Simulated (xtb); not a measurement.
**GFN2-xTB run of CH4SeZn (SMILES [ZnH][CH2][SeH])**

What is the adiabatic ionisation energy of CH4SeZn at GFN2-xTB? 

The results are computed with xtb 6.7.1.

3 further runs of the same task are left out: 3 set aside as unsound or not needed.

### 1 Starting point

CH4SeZn: 7 atoms, total charge 0, spin state singlet. As SMILES, `[ZnH][CH2][SeH]`. The shape comes from a force field and isn't a relaxed structure. This is one conformer, not always the lowest. The run starts from this shape.

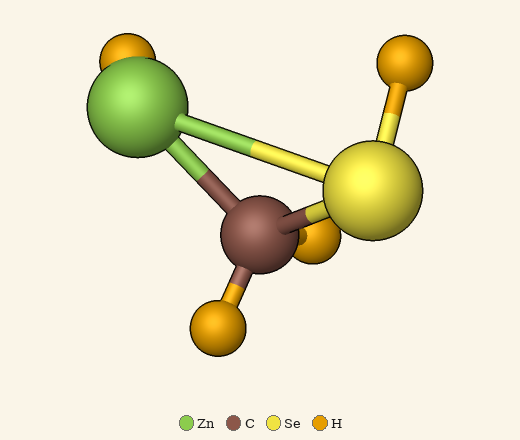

Viewed from a chosen angle; zinc green, carbon brown, selenium yellow, hydrogen amber.

### 2 A structure relaxation at GFN2-xTB

Input file start.xyz:

```xyz
7
CH4SeZn
Zn    -1.35360000     0.53410000    -0.28440000
C      0.01880000    -0.46430000     0.48270000
Se     1.54450000     0.68530000     0.25110000
H     -1.61460000     0.56140000    -0.76750000
H     -0.16110000    -0.63740000     1.54650000
H      0.20580000    -1.41900000    -0.01750000
H      1.42150000     0.67200000    -1.25670000
```

On the command line:

```
$ xtb start.xyz --json --opt --parallel 1 > out.txt 2> xtb.err
```

Output:

```text
* xtb version 6.7.1
[...]
          :  # basis functions                  22          :
[...]
          :  # electrons                        16          :
[...]
          :  Hamiltonian                  GFN2-xTB          :
[...]
          :  net charge                          0          :
          :  unpaired electrons                  0          :
[...]
   *** convergence criteria satisfied after 12 iterations ***
[...]
   *** GEOMETRY OPTIMIZATION CONVERGED AFTER 39 ITERATIONS ***
[...]
   *** convergence criteria satisfied after 3 iterations ***
[...]
         ::                     SUMMARY                     ::
         :::::::::::::::::::::::::::::::::::::::::::::::::::::
         :: total energy              -7.857535114259 Eh    ::
         :: gradient norm              0.000761659904 Eh/a0 ::
         :: HOMO-LUMO gap              3.349580560235 eV    ::
         ::.................................................::
         :: SCC energy                -7.908357467350 Eh    ::
         :: -> isotropic ES            0.034574623216 Eh    ::
         :: -> anisotropic ES          0.001381791570 Eh    ::
         :: -> anisotropic XC          0.004432104230 Eh    ::
         :: -> dispersion             -0.003618747256 Eh    ::
         :: repulsion energy           0.050822353091 Eh    ::
         :: add. restraining           0.000000000000 Eh    ::
         :: total charge               0.000000000000 e     ::
         :::::::::::::::::::::::::::::::::::::::::::::::::::::
[...]
         8        2.0000           -0.3645046              -9.9187 (HOMO)
         9                         -0.2414098              -6.5691 (LUMO)
[...]
     #   Z          covCN         q      C6AA      α(0)
     1  30 Zn       1.942     0.243   122.322    21.605
     2   6 C        3.641    -0.120    23.206     6.927
     3  34 Se       2.116    -0.269   244.944    27.271
     4   1 H        0.884    -0.092     5.305     3.605
     5   1 H        0.925     0.053     2.288     2.366
     6   1 H        0.925     0.056     2.243     2.342
     7   1 H        0.924     0.130     1.538     1.940
[...]
     #   Z sym  total        # sym  WBO       # sym  WBO       # sym  WBO
 ---------------------------------------------------------------------------
     1  30 Zn   1.710 --     4 H    0.782     2 C    0.753     3 Se   0.144
     2   6 C    3.911 --     3 Se   1.043     6 H    0.956     5 H    0.950
                             1 Zn   0.753     4 H    0.200
     3  34 Se   2.207 --     2 C    1.043     7 H    0.965     1 Zn   0.144
     4   1 H    0.992 --     1 Zn   0.782     2 C    0.200
     5   1 H    0.997 --     2 C    0.950
     6   1 H    0.997 --     2 C    0.956
     7   1 H    0.983 --     3 Se   0.965
 ---------------------------------------------------------------------------
[...]
molecular dipole:
                 x           y           z       tot (Debye)
 q only:       -0.512      -0.548      -0.345
   full:       -0.580      -0.868      -0.178       2.692
molecular quadrupole (traceless):
[...]
          | TOTAL ENERGY               -7.857535114259 Eh   |
          | GRADIENT NORM               0.000761659904 Eh/α |
          | HOMO-LUMO GAP               3.349580560235 eV   |
           -------------------------------------------------
[...]
```

Standard error:

```text
normal termination of xtb
```

Run time: 0.17 s. Hardware: 1 thread of Intel Xeon Platinum 8259CL at 2.50GHz (Skylake/Cascade Lake), shared host.

The path in brief:

```tsv
step	energy from the first frame kept (eV)
0	0.0000
2	-117.0551
4	-117.6613
6	-117.9391
8	-118.2332
10	-118.3998
12	-118.4141
14	-118.4217
16	-118.4359
18	-118.4622
20	-118.4719
22	-118.4957
24	-118.5113
26	-118.5264
28	-118.5397
30	-118.5473
32	-118.5536
34	-118.5559
36	-118.5585
38	-118.5592
```

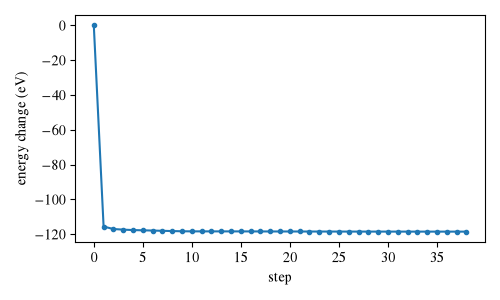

Energy along the run.

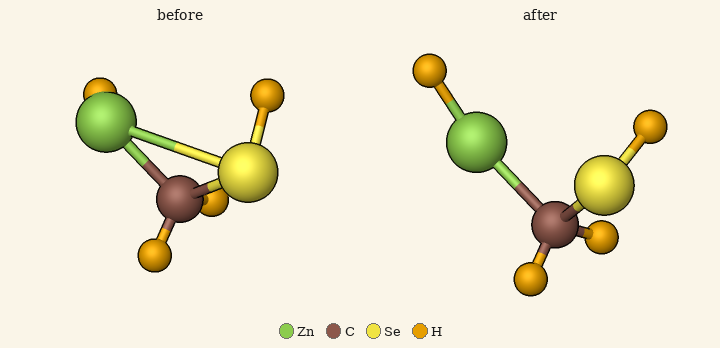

Before and after, at one scale.

After the run. Bond lengths: Zn1–C2 2.016 Å, C2–Se3 1.985 Å, Zn1–H4 1.516 Å, C2–H5 1.090 Å, C2–H6 1.087 Å, Se3–H7 1.449 Å. Angles: Zn1–C2–Se3 101.1°, Zn1–C2–H5 114.2°, Zn1–C2–H6 122.7°, Se3–C2–H5 103.1°, Se3–C2–H6 106.0°, C2–Zn1–H4 157.8°, C2–Se3–H7 96.6°, H5–C2–H6 107.5°.

### 3 The doublet cation: a geometry optimisation at GFN2-xTB

Input file input.inp:

```
$chrg 1
$spin 1
$end
```

Input file geom.xyz:

```xyz
7

Zn    -1.49443600     0.07556500    -0.44880900
C      0.12740200    -0.59830000     0.54188600
Se     1.38621900     0.91621300     0.29187800
H     -2.36618400     1.05192000    -1.21314100
H      0.00353900    -0.63988500     1.62410700
H      0.66965500    -1.49134700     0.24108200
H      1.73510600     0.61793400    -1.08280300
```

On the command line:

```
$ xtb --input input.inp -o vtight --gfn2 --parallel 1 -- geom.xyz > geom.out 2> xtb.err
```

Output, shortened:

```text
* xtb version 6.7.1
[...]
          :  # basis functions                  22          :
[...]
          :  # electrons                        15          :
[...]
          :  Hamiltonian                  GFN2-xTB          :
[...]
          :  net charge                          1          :
          :  unpaired electrons                  1          :
[...]
   *** convergence criteria satisfied after 12 iterations ***
[...]
   *** GEOMETRY OPTIMIZATION CONVERGED AFTER 23 ITERATIONS ***
[...]
   *** convergence criteria satisfied after 3 iterations ***
[...]
         ::                     SUMMARY                     ::
         :::::::::::::::::::::::::::::::::::::::::::::::::::::
         :: total energy              -7.396521432715 Eh    ::
         :: gradient norm              0.000031801097 Eh/a0 ::
         :: HOMO-LUMO gap              3.594280746689 eV    ::
         ::.................................................::
         :: SCC energy                -7.449115806760 Eh    ::
         :: -> isotropic ES            0.132523522655 Eh    ::
         :: -> anisotropic ES         -0.006825544685 Eh    ::
         :: -> anisotropic XC          0.005034696373 Eh    ::
         :: -> dispersion             -0.002971207503 Eh    ::
         :: repulsion energy           0.052594374045 Eh    ::
         :: add. restraining           0.000000000000 Eh    ::
         :: total charge               1.000000000000 e     ::
         :::::::::::::::::::::::::::::::::::::::::::::::::::::
[...]
         8        1.0000           -0.5564673             -15.1422 (HOMO)
         9                         -0.4243799             -11.5480 (LUMO)
[...]
molecular dipole:
                 x           y           z       tot (Debye)
 q only:        0.051       0.569      -0.161
   full:        0.269       0.362      -0.088       1.167
molecular quadrupole (traceless):
[...]
          | TOTAL ENERGY               -7.396521432715 Eh   |
          | GRADIENT NORM               0.000031801097 Eh/α |
          | HOMO-LUMO GAP               3.594280746689 eV   |
           -------------------------------------------------
[...]
```

Standard error:

```text
normal termination of xtb
```

Run time: 0.18 s. Hardware: 1 thread of Intel Xeon Platinum 8259CL at 2.50GHz (Skylake/Cascade Lake), shared host.

Steps, from the record of the run:

```tsv
step	energy from the first frame kept (eV)
0	0.0000
1	-0.1398
2	-0.2049
3	-0.2232
4	-0.2360
5	-0.2413
6	-0.2466
7	-0.2516
8	-0.2559
9	-0.2570
10	-0.2580
11	-0.2585
12	-0.2595
13	-0.2601
14	-0.2607
15	-0.2612
16	-0.2615
17	-0.2618
18	-0.2620
19	-0.2623
20	-0.2623
21	-0.2623
22	-0.2624
```

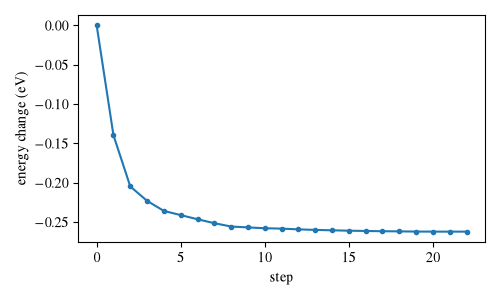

Energy along the run.

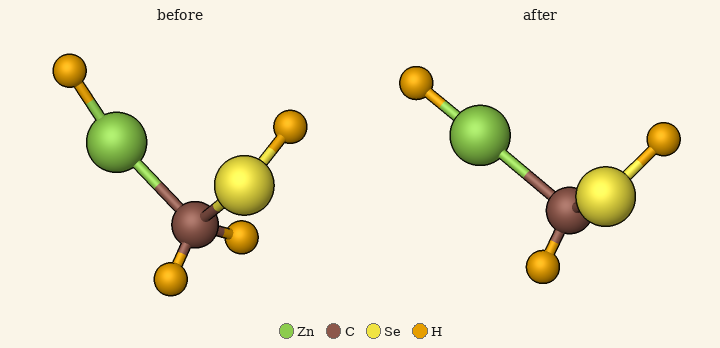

Before and after, at one scale.

After the run. Bond lengths: Zn1–C2 2.132 Å, C2–Se3 1.890 Å, Zn1–H4 1.494 Å, C2–H5 1.092 Å, C2–H6 1.089 Å, Se3–H7 1.457 Å. Angles: Zn1–C2–Se3 116.1°, Zn1–C2–H5 102.9°, Zn1–C2–H6 106.2°, Se3–C2–H5 108.5°, Se3–C2–H6 111.6°, C2–Zn1–H4 178.1°, C2–Se3–H7 97.0°, H5–C2–H6 111.2°.

### 4 What came out

Level: GFN2-xTB.

| quantity | value |
| --- | --- |
| run 1, GFN2-xTB: total energy at the end | -7.85754 Eh |
| run 1, GFN2-xTB: dipole moment | 2.69 D |
| run 1, GFN2-xTB: HOMO energy | -9.92 eV |
| run 1, GFN2-xTB: LUMO energy | -6.57 eV |
| run 1, GFN2-xTB: HOMO–LUMO gap | 3.35 eV |
| run 1, GFN2-xTB: dispersion energy | -9.50 kJ/mol |
| run 1, GFN2-xTB: mean polarisability (D4 model) | 66.1 bohr³ |
| doublet cation: total energy at the end | -7.39652 Eh |
| doublet cation: HOMO energy (partly filled) | -15.14 eV |
| doublet cation: LUMO energy | -11.55 eV |
| doublet cation: dispersion energy | -7.80 kJ/mol |
| doublet cation: mean polarisability (D4 model) | 62.5 bohr³ |
| adiabatic ionisation energy (to the doublet cation, no zero-point term) | 12.545 eV |

No empirical shift is applied, and without it xTB methods put this difference several eV too high. The adiabatic ionisation energy (to the doublet cation, no zero-point term) is 12.54 eV (1210 kJ/mol). The optimisation (run 1, GFN2-xTB) took 39 steps and changed the energy by -118.559 eV. The optimisation (doublet cation) took 23 steps and changed the energy by -0.262 eV.
